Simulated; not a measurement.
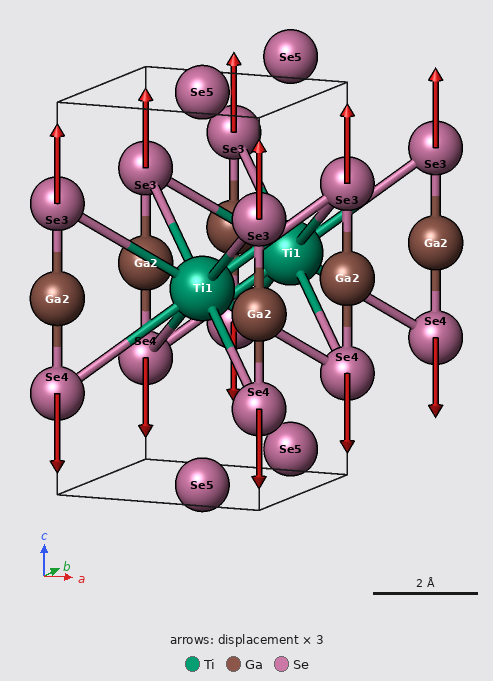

A relaxation of solid TiGaSe3 (a generated structure, set up in P4/mmm) (coarse preliminary run). The starting structure is drawn; red arrows show the displacements (the part carried along by the change of the cell is left out), 3 times their true length.

Style: ball-and-stick. Shown: the cell of the calculation, repeated 1 × 2 × 1 with one cell outlined, slightly off an axis.

All numbers below come from DFT PBE, scalar-relativistic, plane waves, PAW. Settings: plane-wave cutoff 420 eV; k-point mesh 4 × 4 × 2; occupations gaussian; smearing width 0.1 eV; collinear spin; cell and atoms relaxed; force threshold 0.04 eV/Å; at most 70 steps.

> Atoms of which element are displaced furthest, and by how much?

Selenium: up to 0.53 Å, against 0.00 Å for titanium.

> What happened in the run?

The largest moves relative to the cell, 0.53 Å, are those of Se3 and Se4. Se3 goes along +c. Ti and Ga stay in place. Cell: a = b 4.257 → 3.689 Å (−13.3 %), c 7.712 → 7.906 Å (+2.5 %). Volume −23.0 %. Among the contacts that change: Se3–Se4 3.986 → 3.025 Å, Se3–Se5 3.610 → 3.016 Å, Ga2–Se3 1.863 → 2.440 Å, Ti1–Ga2 3.010 → 2.609 Å. The space group stays P4/mmm (No. 123). The energy falls by 940 meV per atom in 8 accepted moves (10 points after the start). Largest force component: 12 eV/Å at the start, 0.0025 eV/Å at the end. The pressure goes from 13.87 to 0.00 GPa. The line search rejected the trial step at point 5 of the run. The SCF was repeated once at an unchanged geometry on a basis and grid sized afresh for the cell, which shifted the energy by 0.5 meV per atom at most. The program noted that the starting moments weren't kept. The run may lie on a higher electronic state than the lowest, so the end point isn't shown to be the ground-state structure. The run took 2.3 min on 1 thread of Intel(R) Xeon(R) Gold 6455B (Sapphire Rapids), with other jobs on the host, peak memory 0.56 GiB.

Limits of the set-up: the k-point mesh is coarse for a cell with partly filled bands.
